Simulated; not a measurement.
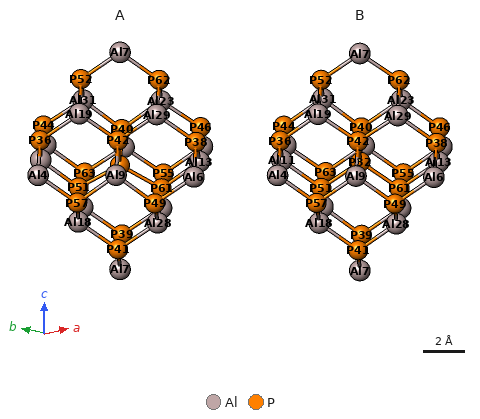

Two geometries of a defect cell of composition Al31P33 (cell charge −1), drawn at one scale. One is the start of a relaxation, the other its converged end. The picture is a ball-and-stick view of the atoms within 5.8 Å of the atom that moves most (axes of the cell of the calculation (origin shifted)), seen from a free direction.

These are results of DFT, PBEsol, PAW, plane waves, not measurements. (plane-wave cutoff 420 eV; k-point mesh 1 × 1 × 1; mesh shifted by (0.25, 0.25, 0.25); collinear spin; atoms relaxed in a fixed cell; force threshold 0.03 eV/Å; at most 80 steps)

Q: Which one is relaxed?

A: Structure A is the relaxed one. Over 5 geometry steps the energy falls by 0.475 eV per cell of the calculation. Largest force component: 0.76 eV/Å at the start, 0.015 eV/Å at the end. A P atom moves most: 0.18 Å roughly along [0 1 −3]. Largest moves by element: P 0.18 Å, Al 0.10 Å. The lattice vectors keep their values. Near-neighbour distances that change, for instance: P–P 2.438 → 2.528 Å, Al–P 2.305 → 2.369 Å, Al–P 2.391 → 2.328 Å, Al–P 2.320 → 2.381 Å. Bond angles that change, for instance: P–P–P 111.1° → 121.7°, P–P–P 108.4° → 99.9°, Al–P–P 109.5° → 103.4°. Cost: 4.9 s on 1 × NVIDIA GB200 with 8 threads of Arm Neoverse-V2, peak memory 1.8 GiB.

Limits of the set-up: the cell is charged, on a uniform background, and energies carry no finite-size correction.
